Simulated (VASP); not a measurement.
# ZrPbO3: accuracy against cost in the plane-wave cutoff and k-mesh

Aim: find how far the plane-wave cutoff and k-mesh must be pushed for ZrPbO3, and what that costs. The series runs use r2SCAN. The plane-wave cutoff tried: ENCUT = 240; ENCUT = 300; ENCUT = 360; ENCUT = 400; ENCUT = 460; ENCUT = 520; ENCUT = 640; ENCUT = 800. The k-mesh tried: 2 2 2; 3 3 3; 4 4 4; 5 5 5; 7 6 6; 8 8 8; 10 10 10. The start is a computed cell from the Materials Project.

Main program and level: VASP 6.6.1; r2SCAN; plane waves and PAW (Zr_sv, Pb_d, O).

## (1) The structure

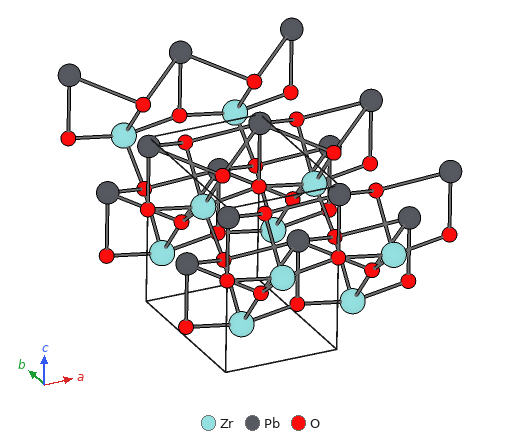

The starting structure, seen slightly off an axis (zirconium light teal, lead dark grey, oxygen red). 2×2×1 cells are drawn. This picture shows the conventional cell, with its axes. Some periodic images of atoms are drawn too.

## (2) Plane-wave cutoff: ENCUT = 240

The basis grows with ENCUT, and energy and stress both move with it. r2SCAN adds the kinetic-energy density, costs more than a GGA and is run with LASPH.

The input, INCAR:

```
SYSTEM = ZrPbO3
PREC = Accurate
ENCUT = 240
EDIFF = 1E-06
NELM = 100
ISMEAR = -1
SIGMA = 0.05
LREAL = .FALSE.
ALGO = Normal
METAGGA = R2SCAN
LASPH = .TRUE.
NBANDS = 28
LORBIT = 11
LWAVE = .FALSE.
LCHARG = .FALSE.
KPAR = 4
ISIF = 2
```

The input, POSCAR:

```
ZrPbO3
1.0
    4.1763560000      0.0000000000      0.0000000000
    0.0000000000      2.9806970000      3.0669830000
    0.0000000000     -2.9806970000      3.0669830000
Zr Pb O
1 1 3
Direct
    0.5000000000      0.5068830000      0.5068830000
    0.0000000000      0.9450220000      0.9450220000
    0.5000000000      0.0320340000      0.5631540000
    0.5000000000      0.5631540000      0.0320340000
    0.0000000000      0.5599060000      0.5599060000
```

The input, KPOINTS:

```
Automatic mesh
0
Gamma
6 5 5
0 0 0
```

PAW data sets: Zr_sv, Pb_d and O (PBE family, release 64).

Started as:

```bash
> mpirun -np 4 vasp_std
```

Output:

```text
[banner, memory and clock lines left out]
running    4 mpi-ranks, on    1 nodes
 distrk:  each k-point on    1 cores,    4 groups
 distr:  one band on    1 cores,    1 groups

 POSCAR found type information on POSCAR ZrPbO
 POSCAR found :  3 types and       5 ions
|                                                                             |
|               ----> ADVICE to this user running VASP <----                  |
|                                                                             |
|     You enforced a specific xc type in the INCAR file but a different       |
|     [... a line on the potential file left out ...]
|     I HOPE YOU KNOW WHAT YOU ARE DOING!                                     |
|                                                                             |

 LDA part: xc-table for (None), standard interpolation
 POSCAR, INCAR and KPOINTS ok, starting setup
 FFT: planning ... GRIDC
 FFT: planning ... GRID_SOFT
 FFT: planning ... GRID
 WAVECAR not read
 entering main loop
       N       E                     dE             d eps       ncg     rms          rms(c)
DAV:   1     0.246658711221E+03    0.24666E+03   -0.15409E+04  2036   0.101E+03
DAV:   2    -0.102430299697E+03   -0.34909E+03   -0.33742E+03  2352   0.355E+02
DAV:   3    -0.131895500018E+03   -0.29465E+02   -0.29163E+02  3004   0.104E+02
DAV:   4    -0.133630285145E+03   -0.17348E+01   -0.17295E+01  3244   0.193E+01
DAV:   5    -0.133669119128E+03   -0.38834E-01   -0.38830E-01  2700   0.226E+00    0.281E+01
DAV:   6    -0.111559527784E+03    0.22110E+02   -0.14583E+01  2736   0.370E+01    0.107E+01
DAV:   7    -0.111932773116E+03   -0.37325E+00   -0.18678E+00  2696   0.809E+00    0.465E+00
DAV:   8    -0.111957849907E+03   -0.25077E-01   -0.71500E-01  2492   0.659E+00    0.143E+00
DAV:   9    -0.111911005502E+03    0.46844E-01   -0.14003E-01  2600   0.255E+00    0.402E-01
DAV:  10    -0.111910756555E+03    0.24895E-03   -0.42713E-02  2808   0.136E+00    0.252E-01
DAV:  11    -0.111910289590E+03    0.46696E-03   -0.41195E-03  2628   0.460E-01    0.101E-01
DAV:  12    -0.111910171547E+03    0.11804E-03   -0.57832E-04  3040   0.216E-01    0.276E-02
DAV:  13    -0.111910181845E+03   -0.10297E-04   -0.70342E-05  2900   0.758E-02    0.113E-02
DAV:  14    -0.111910182615E+03   -0.77006E-06   -0.52935E-06  2252   0.192E-02
   1 F= -.11191018E+03 E0= -.11191018E+03  d E =-.603847E-10
```

Wall time 23 s (4 MPI ranks of AMD EPYC 9R14 (Zen 4), shared host); peak memory 0.5 GiB; 88 s of CPU time.

Lines that name or quote the potential files are left out of all logs, and their timing lines are given in words.

From OUTCAR (step 2):

```text
ion  position               nearest neighbor table
   1  0.500  0.507  0.507-   3 2.04   4 2.04   5 2.11   5 2.11   3 2.27   4 2.27   2 3.40   2 3.40
                             2 3.66   2 3.66   2 3.66   2 3.66
   2  0.000  0.945  0.945-   5 2.36   4 2.67   3 2.67   3 2.67   4 2.67   1 3.40   1 3.40   1 3.66
                             1 3.66   1 3.66   1 3.66
   3  0.500  0.032  0.563-   1 2.04   1 2.27   2 2.67   2 2.67
   4  0.500  0.563  0.032-   1 2.04   1 2.27   2 2.67   2 2.67
   5  0.000  0.560  0.560-   1 2.11   1 2.11   2 2.36

  LATTYP: Found a base centered orthorhombic cell.
 ALAT       =     5.9613940000
 B/A-ratio  =     1.0289482628
 C/A-ratio  =     0.7005670150

 Subroutine GETGRP returns: Found  4 space group operations
 (whereof  4 operations were pure point group operations)

The static configuration has the point symmetry C_2v.

 Found     36 irreducible k-points:

   k-points           NKPTS =     36   k-points in BZ     NKDIM =     36   number of bands    NBANDS=     28

   dimension x,y,z NGX =    24 NGY =   24 NGZ =   24
   dimension x,y,z NGXF=    48 NGYF=   48 NGZF=   48

   ENCUT  =  240.0 eV  17.64 Ry    4.20 a.u.   5.28  5.40  5.40*2*pi/ulx,y,z

   NELECT =      44.0000    total number of electrons

 k-points in reciprocal lattice and weights: Automatic mesh
   0.00000000  0.00000000  0.00000000       0.007
   0.16666667  0.00000000  0.00000000       0.013
   0.33333333  0.00000000  0.00000000       0.013
   0.50000000  0.00000000  0.00000000       0.007
   0.00000000  0.20000000  0.00000000       0.027
   0.16666667  0.20000000  0.00000000       0.053
   0.33333333  0.20000000  0.00000000       0.053
   0.50000000  0.20000000  0.00000000       0.027
   0.00000000  0.40000000  0.00000000       0.027
[...]
0.33333333 -0.40000000  0.40000000       0.027
   0.50000000 -0.40000000  0.40000000       0.013

 average (electrostatic) potential at core
       1 -83.0531       2 -97.2169       3 -74.0259       4 -74.0259       5 -74.4080

 E-fermi :   5.5957

 k-point     1 :       0.0000    0.0000    0.0000
  band No.  band energies     occupation
    ...
     18       3.1091      2.00000
     19       3.3279      2.00000
     20       3.3981      2.00000
     21       3.4387      2.00000
     22       3.7238      2.00000
     23       8.5862      0.00000
     24       9.1041      0.00000
     25       9.2716      0.00000
     26      10.3417      0.00000
     27      11.3890      0.00000
    ...

 k-point     2 :       0.1667    0.0000    0.0000
  band No.  band energies     occupation
    ...
     18       3.1087      2.00000
     19       3.1907      2.00000
     20       3.2305      2.00000
     21       3.5333      2.00000
     22       3.6746      2.00000
     23       8.9718      0.00000
     24       9.0143      0.00000
     25       9.3260      0.00000
     26      10.5820      0.00000
     27      10.7165      0.00000
    ...

 k-point     3 :       0.3333    0.0000    0.0000
  band No.  band energies     occupation
    ...
     18       2.9146      2.00000
     19       2.9374      2.00000
     20       3.1646      2.00000
     21       3.6852      2.00000
     22       4.1225      2.00000
     23       8.9455      0.00000
     24       9.3916      0.00000
     25       9.5925      0.00000
     26       9.7569      0.00000
     27      11.1293      0.00000
    ...

  Total      -37.1303260    -37.5055814    -37.7460257      0.0000000      0.0000000      0.0000000
  in kB     -779.0810451   -786.9547811   -791.9998645      0.0000000      0.0000000      0.0000000
  external PRESSURE =    -786.0118969 kB  Pullay stress =       0.0000000 kB

  energy-cutoff  :      240.00
  volume of cell :       76.36
      direct lattice vectors                 reciprocal lattice vectors
     4.176356000  0.000000000  0.000000000     0.239443189  0.000000000  0.000000000
     0.000000000  2.980697000  3.066983000     0.000000000  0.167746000  0.163026662
     0.000000000 -2.980697000  3.066983000     0.000000000 -0.167746000  0.163026662

 POSITION                                       TOTAL-FORCE (eV/Angst)
 -----------------------------------------------------------------------------------
      2.08818      0.00000      3.10920         0.000000      0.000000      0.034945
      0.00000      0.00000      5.79673         0.000000      0.000000     -0.104874
      2.08818     -1.58311      1.82543         0.000000      0.074879      0.014700
      2.08818      1.58311      1.82543         0.000000     -0.074879      0.014700
      0.00000      0.00000      3.43444         0.000000      0.000000      0.040529
 -----------------------------------------------------------------------------------
    total drift:                                0.000000      0.000002     -0.000062

  FREE ENERGIE OF THE ION-ELECTRON SYSTEM (eV)
  ---------------------------------------------------
  free  energy   TOTEN  =      -111.9101826149 eV

  energy  without entropy=     -111.9101826149  energy(sigma->0) =     -111.91018261

 total charge
# of ion       s       p       d       tot
------------------------------------------
    1        2.175   6.061   1.323   9.559
    2        1.487   0.384   9.844  11.714
    3        1.780   3.586   0.000   5.367
    4        1.780   3.586   0.000   5.367
    5        1.781   3.613   0.000   5.395
--------------------------------------------------
tot          9.003  17.232  11.167  37.401

[... 3 further parts left out ...]
```

The gap is read on the k-mesh alone, so it is an upper bound where the band edges lie off the mesh. Spin-orbit coupling is off here; with elements this heavy it splits and shifts levels by tenths of an eV or more. The PAW data sets were made with PBE, which is usual practice but a small mismatch for other functionals.

A gap read on the k-mesh alone can miss the band edges.

Numbers from this step:

- SCF cycles: 14
- electrons: 44
- bands: 28
- irreducible k-points: 36
- symmetry operations: 4
- free energy (TOTEN): -111.9102 eV
- Fermi energy: 5.596 eV
- pressure: -78.60 GPa
- metallic: no
- valence top at k: 0.5, 0, 0
- conduction bottom at k: 0, 0.4, 0
- least direct gap at k: 0.5, 0, 0
- gap on the k-mesh: 3.357 eV
- least direct gap on the k-mesh: 3.614 eV

The series starts at -22.3820 eV an atom and -78.60 GPa, after 14 cycles in 23 s.

## (3) Plane-wave cutoff: ENCUT = 300

INCAR: that of step 2 with these lines changed.

```diff
@@ -2,3 +2,3 @@
 PREC = Accurate
-ENCUT = 240
+ENCUT = 300
 EDIFF = 1E-06
```

POSCAR is that of step 2.

KPOINTS is that of step 2.

Started as:

```bash
> mpirun -np 4 vasp_std
```

Output:

```text
[banner, memory and clock lines left out]
running    4 mpi-ranks, on    1 nodes
[...]
[... a notice as in an earlier step ...]

 LDA part: xc-table for (None), standard interpolation
 POSCAR, INCAR and KPOINTS ok, starting setup
[...]
entering main loop
       N       E                     dE             d eps       ncg     rms          rms(c)
DAV:   1     0.313673981225E+03    0.31367E+03   -0.16955E+04  2020   0.120E+03
DAV:   2    -0.899581749402E+02   -0.40363E+03   -0.38686E+03  2252   0.396E+02
DAV:   3    -0.131688287274E+03   -0.41730E+02   -0.41256E+02  3096   0.131E+02
DAV:   4    -0.133976373593E+03   -0.22881E+01   -0.22819E+01  3188   0.242E+01
[...]
DAV:  13    -0.111124313666E+03   -0.17367E-04   -0.11737E-04  2832   0.150E-01    0.876E-03
DAV:  14    -0.111124313588E+03    0.78436E-07   -0.19280E-05  2664   0.374E-02    0.402E-03
DAV:  15    -0.111124313238E+03    0.34971E-06   -0.17200E-06  1588   0.956E-03
   1 F= -.11112431E+03 E0= -.11112431E+03  d E =-.317735E-10
```

It took 25 s on 4 MPI ranks; peak memory 0.54 GiB; 95 s of CPU time.

Parts of OUTCAR (step 3):

```text
  Total      -16.2310207    -16.4682562    -16.4057989      0.0000000      0.0000000      0.0000000
  in kB     -340.5647592   -345.5425158   -344.2320147      0.0000000      0.0000000      0.0000000
  external PRESSURE =    -343.4464299 kB  Pullay stress =       0.0000000 kB

 POSITION                                       TOTAL-FORCE (eV/Angst)
 -----------------------------------------------------------------------------------
      2.08818      0.00000      3.10920         0.000000      0.000000     -0.019410
      0.00000      0.00000      5.79673         0.000000      0.000000     -0.155335
      2.08818     -1.58311      1.82543         0.000000      0.131703      0.116875
      2.08818      1.58311      1.82543         0.000000     -0.131703      0.116875
      0.00000      0.00000      3.43444         0.000000      0.000000     -0.059003
 -----------------------------------------------------------------------------------
    total drift:                                0.000000      0.000003     -0.004447

  FREE ENERGIE OF THE ION-ELECTRON SYSTEM (eV)
  ---------------------------------------------------
  free  energy   TOTEN  =      -111.1243132382 eV

  energy  without entropy=     -111.1243132382  energy(sigma->0) =     -111.12431324

[... 1 part as in an earlier step ...]

[... 2 further parts left out ...]
[key lines of the parts left out:]
E-fermi :   5.5932
```

Against the run before the energy moves by +157.17 meV an atom and the pressure by +44.26 GPa, after 15 cycles in 25 s.

## (4) Plane-wave cutoff: ENCUT = 360

INCAR: that of step 3 with these lines changed.

```diff
@@ -2,3 +2,3 @@
 PREC = Accurate
-ENCUT = 300
+ENCUT = 360
 EDIFF = 1E-06
```

POSCAR is that of step 3.

KPOINTS is that of step 3.

Started as:

```bash
> mpirun -np 4 vasp_std
```

Output:

```text
[... set-up lines as in an earlier step ...]
 entering main loop
       N       E                     dE             d eps       ncg     rms          rms(c)
DAV:   1     0.364579776742E+03    0.36458E+03   -0.18457E+04  2016   0.137E+03
DAV:   2    -0.818195744132E+02   -0.44640E+03   -0.42602E+03  2264   0.427E+02
DAV:   3    -0.131409226539E+03   -0.49590E+02   -0.48886E+02  3072   0.148E+02
DAV:   4    -0.134061553088E+03   -0.26523E+01   -0.26457E+01  3160   0.279E+01
[...]
DAV:  13    -0.110712320345E+03   -0.20236E-04   -0.10375E-04  2820   0.150E-01    0.845E-03
DAV:  14    -0.110712320288E+03    0.56548E-07   -0.15141E-05  2632   0.293E-02    0.374E-03
DAV:  15    -0.110712320231E+03    0.57476E-07   -0.25217E-06  1820   0.114E-02
   1 F= -.11071232E+03 E0= -.11071232E+03  d E =-.312883E-10
```

Elapsed: 37 s, on 4 MPI ranks; peak memory 0.65 GiB.

Parts of OUTCAR (step 4):

```text
  Total       -6.9443082     -7.0458647     -7.1307805      0.0000000      0.0000000      0.0000000
  in kB     -145.7078203   -147.8387129   -149.6204447      0.0000000      0.0000000      0.0000000
  external PRESSURE =    -147.7223259 kB  Pullay stress =       0.0000000 kB

 POSITION                                       TOTAL-FORCE (eV/Angst)
 -----------------------------------------------------------------------------------
      2.08818      0.00000      3.10920         0.000000      0.000000     -0.034908
      0.00000      0.00000      5.79673         0.000000      0.000000     -0.161996
      2.08818     -1.58311      1.82543         0.000000      0.159586      0.112247
      2.08818      1.58311      1.82543         0.000000     -0.159586      0.112247
      0.00000      0.00000      3.43444         0.000000      0.000000     -0.027591
 -----------------------------------------------------------------------------------
    total drift:                                0.000000      0.000001     -0.001787

  FREE ENERGIE OF THE ION-ELECTRON SYSTEM (eV)
  ---------------------------------------------------
  free  energy   TOTEN  =      -110.7123202305 eV

  energy  without entropy=     -110.7123202305  energy(sigma->0) =     -110.71232023

[... 1 part as in an earlier step ...]

[... 2 further parts left out ...]
[key lines of the parts left out:]
E-fermi :   5.6221
```

Against the run before the energy moves by +82.40 meV an atom and the pressure by +19.57 GPa, after 15 cycles in 37 s.

## (5) Plane-wave cutoff: ENCUT = 400

INCAR: that of step 4 with these lines changed.

```diff
@@ -2,3 +2,3 @@
 PREC = Accurate
-ENCUT = 360
+ENCUT = 400
 EDIFF = 1E-06
```

POSCAR is that of step 4.

KPOINTS is that of step 4.

Started as:

```bash
> mpirun -np 4 vasp_std
```

Output:

```text
[... set-up lines as in an earlier step ...]
 entering main loop
       N       E                     dE             d eps       ncg     rms          rms(c)
DAV:   1     0.387912774337E+03    0.38791E+03   -0.19490E+04  2016   0.147E+03
DAV:   2    -0.789724450202E+02   -0.46689E+03   -0.44526E+03  2268   0.446E+02
DAV:   3    -0.130955957081E+03   -0.51984E+02   -0.51208E+02  2944   0.157E+02
DAV:   4    -0.134108649836E+03   -0.31527E+01   -0.31451E+01  3340   0.303E+01
[...]
DAV:  13    -0.110627137965E+03   -0.20572E-04   -0.10241E-04  2776   0.148E-01    0.911E-03
DAV:  14    -0.110627137867E+03    0.98658E-07   -0.14807E-05  2780   0.285E-02    0.376E-03
DAV:  15    -0.110627137912E+03   -0.45564E-07   -0.24580E-06  1868   0.114E-02
   1 F= -.11062714E+03 E0= -.11062714E+03  d E =-.354198E-10
```

Elapsed: 37 s, on 4 MPI ranks; peak memory 0.69 GiB.

From OUTCAR (step 5):

```text
  Total       -4.1959526     -4.2569960     -4.4020292      0.0000000      0.0000000      0.0000000
  in kB      -88.0408948    -89.3217283    -92.3648647      0.0000000      0.0000000      0.0000000
  external PRESSURE =     -89.9091626 kB  Pullay stress =       0.0000000 kB

 POSITION                                       TOTAL-FORCE (eV/Angst)
 -----------------------------------------------------------------------------------
      2.08818      0.00000      3.10920         0.000000      0.000000     -0.014881
      0.00000      0.00000      5.79673         0.000000      0.000000     -0.157449
      2.08818     -1.58311      1.82543         0.000000      0.127196      0.092052
      2.08818      1.58311      1.82543         0.000000     -0.127196      0.092052
      0.00000      0.00000      3.43444         0.000000      0.000000     -0.011774
 -----------------------------------------------------------------------------------
    total drift:                                0.000000      0.000001     -0.001985

  FREE ENERGIE OF THE ION-ELECTRON SYSTEM (eV)
  ---------------------------------------------------
  free  energy   TOTEN  =      -110.6271379122 eV

  energy  without entropy=     -110.6271379122  energy(sigma->0) =     -110.62713791

[... 1 part as in an earlier step ...]

[... 2 further parts left out ...]
[key lines of the parts left out:]
E-fermi :   5.6245
```

Against the run before the energy moves by +17.04 meV an atom and the pressure by +5.78 GPa, after 15 cycles in 37 s.

## (6) Plane-wave cutoff: ENCUT = 460

INCAR: that of step 5 with these lines changed.

```diff
@@ -2,3 +2,3 @@
 PREC = Accurate
-ENCUT = 400
+ENCUT = 460
 EDIFF = 1E-06
```

POSCAR is that of step 5.

KPOINTS is that of step 5.

Started as:

```bash
> mpirun -np 4 vasp_std
```

Output:

```text
[... set-up lines as in an earlier step ...]
 entering main loop
       N       E                     dE             d eps       ncg     rms          rms(c)
DAV:   1     0.424165380041E+03    0.42417E+03   -0.20954E+04  2016   0.164E+03
DAV:   2    -0.707155348359E+02   -0.49488E+03   -0.47261E+03  2200   0.473E+02
DAV:   3    -0.130196450249E+03   -0.59481E+02   -0.58452E+02  2952   0.169E+02
DAV:   4    -0.134101688478E+03   -0.39052E+01   -0.38953E+01  3400   0.338E+01
[...]
DAV:  13    -0.110569353794E+03   -0.21367E-04   -0.10121E-04  2772   0.145E-01    0.991E-03
DAV:  14    -0.110569353497E+03    0.29702E-06   -0.14644E-05  2840   0.293E-02    0.388E-03
DAV:  15    -0.110569353606E+03   -0.10915E-06   -0.29201E-06  1928   0.119E-02
   1 F= -.11056935E+03 E0= -.11056935E+03  d E =-.369654E-10
```

The job ended after 45 s (4 MPI ranks; peak memory 0.74 GiB).

From OUTCAR (step 6):

```text
  Total       -2.6603747     -2.7164669     -2.8663054      0.0000000      0.0000000      0.0000000
  in kB      -55.8208806    -56.9978259    -60.1417876      0.0000000      0.0000000      0.0000000
  external PRESSURE =     -57.6534980 kB  Pullay stress =       0.0000000 kB

 POSITION                                       TOTAL-FORCE (eV/Angst)
 -----------------------------------------------------------------------------------
      2.08818      0.00000      3.10920         0.000000      0.000000     -0.009146
      0.00000      0.00000      5.79673         0.000000      0.000000     -0.149281
      2.08818     -1.58311      1.82543         0.000000      0.133357      0.088496
      2.08818      1.58311      1.82543         0.000000     -0.133357      0.088496
      0.00000      0.00000      3.43444         0.000000      0.000000     -0.018565
 -----------------------------------------------------------------------------------
    total drift:                                0.000000     -0.000000     -0.002479

  FREE ENERGIE OF THE ION-ELECTRON SYSTEM (eV)
  ---------------------------------------------------
  free  energy   TOTEN  =      -110.5693536059 eV

  energy  without entropy=     -110.5693536059  energy(sigma->0) =     -110.56935361

[... 1 part as in an earlier step ...]

[... 2 further parts left out ...]
[key lines of the parts left out:]
E-fermi :   5.6287
```

Against the run before the energy moves by +11.56 meV an atom and the pressure by +3.23 GPa, after 15 cycles in 45 s.

[end of part 1 of 3]

[Lines on the potential files, build, host, timing and source positions are cut from VASP's logs without a mark.]

[Logs are printed without paths, hosts, clocks, repeated set-up lines and the standing remarks that a program may print on its own settings, such as how far it seeks lower states.]

[Hosts, paths, dates, database ids (printed as entryN), source tags and the programs' standing remarks are cut or masked in the printed files.]

[A measured line is paired with the nearest computed mode of its activity, which favours agreement.]

[In band tables of VASP the shares of atoms and orbitals are scaled to a sum of 1 inside the atoms' spheres.]
